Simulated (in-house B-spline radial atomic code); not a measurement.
# Np⁸⁺: density, ELF and screening along the radius, part 2 of 2

How do the shells of Np⁸⁺ show in real space, and how much do the settings move them?

Calculated with an in-house B-spline radial atomic code; several methods, spin-polarised, as named in each step. How do the shells of Np⁸⁺ show in real space, and how much do the settings move them?

## (4) LDA (PW92), X2C, [Xe] 4f14 5d10 5f1 6s2 6p4

Settings of the run:

```ini
Z = 93
electrons = 85.0
configuration = [Xe] 4f14 5d10 5f1 6s2 6p4
hamiltonian = x2c
method = lda,pw
spin_polarised = True
nucleus = fermi
rms_radius = 5.743554869145866
mass_number = 237
atomic_mass = 237.04817164
speed_of_light = 137.035999084
```

Result record:

```text
{
  "status": "converged",
  "scf [iteration, energy, orbital gradient]": [
    [1, -28728.9210663, 1.5],
    [2, -28742.3377159, 0.528],
    [3, -28746.4855121, 0.129],
    [4, -28746.7259198, 0.0362],
    [5, -28746.748304, 0.015],
    [6, -28746.751725, 0.00246],
    [7, -28746.7518154, 0.000709],
    [8, -28746.7518216, 5.31e-06],
    [9, -28746.7518216, 3.11e-07]
  ],
  "energy [hartree]": {"total": -28746.7518216, "kinetic": 35401.7455135, "nuclear": -74070.8528622, "coulomb": 10397.5690286, "xc": -475.213501483},
  "orbitals [hartree, bohr; first row names the columns]": [
    ["name", "occ", "eps", "<r>"],
    ["1s up", 1.0, -4354.8789, 0.012501],
    ["1s down", 1.0, -4354.8739, 0.012501],
    ["2s up", 1.0, -820.75415, 0.055403],
    ["2s down", 1.0, -820.75117, 0.055403],
    ["2p up", 3.0, -686.51095, 0.051837],
    ["2p down", 3.0, -686.50684, 0.051837],
    ["3s up", 1.0, -211.13488, 0.14493],
    ["3s down", 1.0, -211.12696, 0.14493],
    ["3p up", 3.0, -173.76154, 0.14877],
    ["3p down", 3.0, -173.75322, 0.14877],
    ["3d up", 5.0, -139.24081, 0.13641],
    ["3d down", 5.0, -139.23366, 0.13641],
    ["4s up", 1.0, -57.19526, 0.31484],
    ["4s down", 1.0, -57.187125, 0.31483],
    ["4p up", 3.0, -44.892689, 0.33802],
    ["4p down", 3.0, -44.884475, 0.33801],
    ["4d up", 5.0, -31.946185, 0.35215],
    ["4d down", 5.0, -31.937309, 0.35212],
    ["5s up", 1.0, -15.941439, 0.65163],
    ["5s down", 1.0, -15.913893, 0.65121],
    ["5p up", 3.0, -12.048464, 0.72844],
    ["5p down", 3.0, -12.015605, 0.72757],
    ["4f up", 7.0, -18.647283, 0.34735],
    ["4f down", 7.0, -18.636837, 0.34727],
    ["5d up", 5.0, -7.7904203, 0.8471],
    ["5d down", 5.0, -7.7475638, 0.84472],
    ["5f up", 1.0, -3.8898739, 1.1285],
    ["6s up", 1.0, -5.4506144, 1.3374],
    ["6s down", 1.0, -5.3681643, 1.3361],
    ["6p up", 3.0, -4.3142764, 1.5356],
    ["6p down", 1.0, -4.2307424, 1.5396]
  ],
  "sum_r [bohr^k]": {"-1": 839.9152, "1": 38.11339, "2": 33.38165}
}
```

It took 0.13 s on 1 thread, shared host.

The record's radial tables, every 4th point:

```
r (bohr)  4πr²n (1/bohr)      ELF  screened charge r·V (e)  reduced gradient s  4πr²(n↑−n↓)
 0.00286           101.7   0.9982                    90.74              0.7378    0.0002622
 0.00676           144.5   0.9671                    88.11              0.7405     0.006636
  0.0160           117.8   0.3528                    82.96              0.6377      0.04891
  0.0379           182.0   0.7409                    73.22              0.3511      0.05860
  0.0898           156.2   0.4631                    57.48              0.2063       0.1291
   0.213           108.3   0.3310                    36.83              0.2235       0.4201
   0.503           49.12   0.3145                    18.52              0.4676       0.5065
    1.19           13.07   0.3913                    9.430              0.6289        2.280
    2.82          0.1683  0.07918                    8.003               6.075      0.07620
```

## (5) PBE, X2C, [Xe] 4f14 5d10 6s2 6p4 7s1

Settings of the run:

```ini
Z = 93
electrons = 85.0
configuration = [Xe] 4f14 5d10 6s2 6p4 7s1
hamiltonian = x2c
method = pbe,pbe
spin_polarised = True
nucleus = fermi
rms_radius = 5.743554869145866
mass_number = 237
atomic_mass = 237.04817164
speed_of_light = 137.035999084
```

Result record:

```text
{
  "status": "converged",
  "scf [iteration, energy, orbital gradient]": [
    [1, -28744.8967803, 1.45],
    [2, -28758.5878826, 0.48],
    [3, -28761.8205511, 0.124],
    [4, -28762.0265793, 0.0369],
    [5, -28762.0478093, 0.0145],
    [6, -28762.0505283, 0.00214],
    [7, -28762.0506109, 0.000546],
    [8, -28762.0506138, 7.16e-06],
    [9, -28762.0506138, 3.31e-07]
  ],
  "energy [hartree]": {"total": -28762.0506138, "kinetic": 35442.2619962, "nuclear": -74081.4047953, "coulomb": 10368.497541, "xc": -491.40535566},
  "orbitals [hartree, bohr; first row names the columns]": [
    ["name", "occ", "eps", "<r>"],
    ["1s up", 1.0, -4359.1448, 0.012489],
    ["1s down", 1.0, -4359.1383, 0.012489],
    ["2s up", 1.0, -821.79697, 0.055363],
    ["2s down", 1.0, -821.79392, 0.055363],
    ["2p up", 3.0, -687.01956, 0.051826],
    ["2p down", 3.0, -687.01507, 0.051826],
    ["3s up", 1.0, -211.70203, 0.14481],
    ["3s down", 1.0, -211.69842, 0.14481],
    ["3p up", 3.0, -174.18008, 0.14871],
    ["3p down", 3.0, -174.17612, 0.14871],
    ["3d up", 5.0, -139.61659, 0.13639],
    ["3d down", 5.0, -139.61285, 0.13639],
    ["4s up", 1.0, -57.651834, 0.31456],
    ["4s down", 1.0, -57.646194, 0.31456],
    ["4p up", 3.0, -45.302691, 0.33774],
    ["4p down", 3.0, -45.296725, 0.33772],
    ["4d up", 5.0, -32.325961, 0.3519],
    ["4d down", 5.0, -32.319405, 0.35187],
    ["5s up", 1.0, -16.286445, 0.65096],
    ["5s down", 1.0, -16.272759, 0.65091],
    ["5p up", 3.0, -12.382135, 0.72668],
    ["5p down", 3.0, -12.368083, 0.72616],
    ["4f up", 7.0, -19.008131, 0.34714],
    ["4f down", 7.0, -19.001388, 0.34709],
    ["5d up", 5.0, -8.0994787, 0.84192],
    ["5d down", 5.0, -8.078129, 0.83936],
    ["6s up", 1.0, -5.657138, 1.3232],
    ["6s down", 1.0, -5.574482, 1.3175],
    ["6p up", 3.0, -4.4916085, 1.5149],
    ["6p down", 1.0, -4.3970881, 1.5122],
    ["7s up", 1.0, -2.745216, 2.417]
  ],
  "sum_r [bohr^k]": {"-1": 840.1496, "1": 39.20773, "2": 37.83441}
}
```

Run time: 0.14 s. Hardware: 1 thread, shared host.

Fields along the radius, from the same record (one point in 4):

```
r (bohr)  4πr²n (1/bohr)     ELF  screened charge r·V (e)  reduced gradient s  4πr²(n↑−n↓)
 0.00320           109.9  0.9976                    90.50              0.7260      0.01029
 0.00788           143.9  0.9343                    87.42              0.7603      0.01781
  0.0194           120.6  0.3188                    81.27              0.4658      0.07041
  0.0477           177.7  0.6881                    69.66              0.4467      0.02670
   0.117           176.5  0.6957                    51.44              0.2781       0.1671
   0.289           127.6  0.6915                    29.36              0.2306       0.2770
   0.711           36.89  0.6397                    13.92              0.3868       0.2766
    1.75           4.461  0.4391                    8.474               1.045        1.668
    4.31         0.02236  0.7828                    8.001               11.40      0.02224
```

## (6) r2SCAN, X2C, [Xe] 4f14 5d10 5f1 6s2 6p3 6f1

Settings of the run:

```ini
Z = 93
electrons = 85.0
configuration = [Xe] 4f14 5d10 5f1 6s2 6p3 6f1
hamiltonian = x2c
method = r2scan
spin_polarised = True
nucleus = fermi
rms_radius = 5.743554869145866
mass_number = 237
atomic_mass = 237.04817164
speed_of_light = 137.035999084
```

Result record:

```text
{
  "status": "converged",
  "scf [iteration, energy, orbital gradient]": [
    [1, -28760.3582719, 0.234],
    [2, -28760.3761745, 0.00271],
    [3, -28760.3762649, 0.000994],
    [4, -28760.3762694, 0.000586],
    [5, -28760.3762703, 5.17e-05],
    [6, -28760.3762704, 1.83e-05],
    [7, -28760.3762704, 5.22e-06],
    [8, -28760.3762704, 4.63e-07]
  ],
  "energy [hartree]": {"total": -28760.3762704, "kinetic": 35432.8418975, "nuclear": -74082.2271475, "coulomb": 10380.0803339, "xc": -491.071354197},
  "orbitals [hartree, bohr; first row names the columns]": [
    ["name", "occ", "eps", "<r>"],
    ["1s up", 1.0, -4363.3544, 0.012491],
    ["1s down", 1.0, -4363.3435, 0.012491],
    ["2s up", 1.0, -823.70951, 0.055355],
    ["2s down", 1.0, -823.70771, 0.055355],
    ["2p up", 3.0, -688.46206, 0.051832],
    ["2p down", 3.0, -688.45546, 0.051832],
    ["3s up", 1.0, -212.60168, 0.14471],
    ["3s down", 1.0, -212.58898, 0.14471],
    ["3p up", 3.0, -174.82491, 0.14865],
    ["3p down", 3.0, -174.81066, 0.14865],
    ["3d up", 5.0, -139.98119, 0.13644],
    ["3d down", 5.0, -139.96887, 0.13643],
    ["4s up", 1.0, -58.088186, 0.31444],
    ["4s down", 1.0, -58.074709, 0.31446],
    ["4p up", 3.0, -45.615602, 0.33742],
    ["4p down", 3.0, -45.603435, 0.33741],
    ["4d up", 5.0, -32.456228, 0.35179],
    ["4d down", 5.0, -32.442177, 0.35173],
    ["5s up", 1.0, -16.322599, 0.65335],
    ["5s down", 1.0, -16.272588, 0.65336],
    ["5p up", 3.0, -12.399443, 0.72909],
    ["5p down", 3.0, -12.347553, 0.72839],
    ["4f up", 7.0, -18.965835, 0.34743],
    ["4f down", 7.0, -18.947134, 0.3473],
    ["5d up", 5.0, -8.0582874, 0.84682],
    ["5d down", 5.0, -7.9903853, 0.84181],
    ["5f up", 1.0, -4.0565527, 1.1221],
    ["6s up", 1.0, -5.6627148, 1.3364],
    ["6s down", 1.0, -5.4566845, 1.3221],
    ["6p up", 3.0, -4.4944675, 1.5232],
    ["6f up", 1.0, -1.977038, 2.5763]
  ],
  "sum_r [bohr^k]": {"-1": 840.1189, "1": 39.07502, "2": 37.9854}
}
```

Wall time 0.23 s (1 thread, shared host).

Meta-GGA runs start from a PBE run whose iterations are not counted.

The record's radial tables, every 4th point:

| r (bohr) | 4πr²n (1/bohr) | ELF | screened charge r·V (e) | reduced gradient s | 4πr²(n↑−n↓) |
| --- | --- | --- | --- | --- | --- |
| 0.00326 | 111.2 | 0.9975 | 90.45 | 0.7240 | 0.00007 |
| 0.00806 | 143.5 | 0.9272 | 87.31 | 0.7631 | 0.01609 |
| 0.0199 | 121.7 | 0.3238 | 81.03 | 0.4434 | 0.1043 |
| 0.0493 | 175.0 | 0.6652 | 69.11 | 0.4583 | 0.01689 |
| 0.122 | 175.6 | 0.7056 | 50.43 | 0.3050 | 0.2897 |
| 0.302 | 126.6 | 0.7105 | 28.29 | 0.2658 | 0.5212 |
| 0.747 | 35.57 | 0.6573 | 13.24 | 0.4064 | 1.241 |
| 1.85 | 3.323 | 0.3851 | 8.392 | 1.240 | 2.397 |
| 4.57 | 0.03437 | 0.001659 | 8.001 | 8.175 | 0.03437 |

## (7) The runs side by side

The summary covers parts 1 to 2.

| run | total energy (hartree) | highest level (eV) | radius holding 50 / 90 / 99 % (bohr) | radius at n = 0.001 (bohr) | ELF minima on the full grid (bohr) |
| --- | --- | --- | --- | --- | --- |
| PBE, X2C, [Xe] 4f14 5d10 5f1 6s2 6p4 | -28763.3718 | -105.63 | 0.308 / 1.05 / 1.98 | 2.94 | 0.020, 0.072, 0.21, 0.50, 1.2 |
| Hartree-Fock, X2C, [Xe] 4f14 5d10 5f1 6s2 6p4 | -28755.3788 | -113.57 | 0.308 / 1.05 / 1.99 | 2.95 | 0.020, 0.073, 0.21, 0.51, 1.2 |
| LDA (PW92), X2C, [Xe] 4f14 5d10 5f1 6s2 6p4 | -28746.7518 | -105.85 | 0.308 / 1.05 / 1.98 | 2.94 | 0.020, 0.072, 0.21, 0.50, 1.2 |
| PBE, X2C, [Xe] 4f14 5d10 6s2 6p4 7s1 | -28762.0506 | -74.701 | 0.308 / 1.07 / 2.31 | 3.54 | 0.019, 0.075, 0.18, 0.45, 1.1, 2.2 |
| r2SCAN, X2C, [Xe] 4f14 5d10 5f1 6s2 6p3 6f1 | -28760.3763 | -53.798 | 0.308 / 1.05 / 2.32 | 3.72 | 0.020, 0.078, 0.19, 0.47, 1.2 |

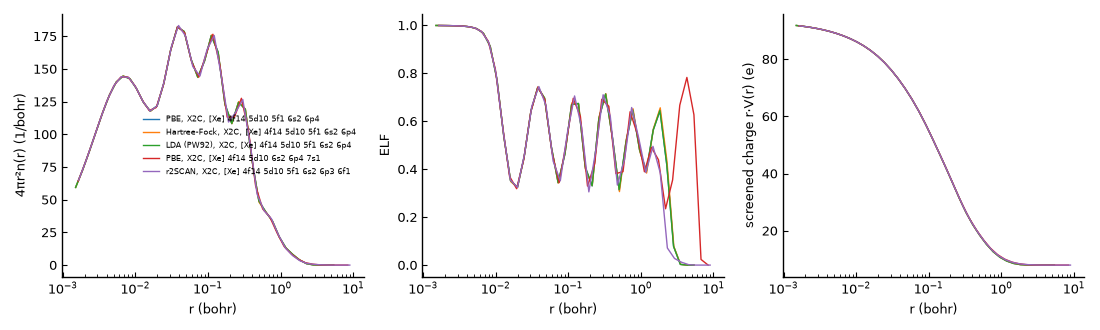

Radial density, ELF and screened nuclear charge of all runs.

What this shows: In the first run ELF has 5 minima on the grid, which mark the borders between shells. On the record's full grid the screened charge (r times the electrostatic potential) falls from 92.8 near the nucleus to 8.00 at 5.4 bohr; far out it tends to the net charge, 8. The radius that holds 99 % of the electrons runs from 1.98 bohr (LDA (PW92), X2C, [Xe] 4f14 5d10 5f1 6s2 6p4) to 2.32 bohr (r2SCAN, X2C, [Xe] 4f14 5d10 5f1 6s2 6p3 6f1). The grid is coarse (about 24 % a step), so the places of minima are rough. For X2C runs ELF uses the non-relativistic kinetic energy density, and the fields carry no picture-change correction.
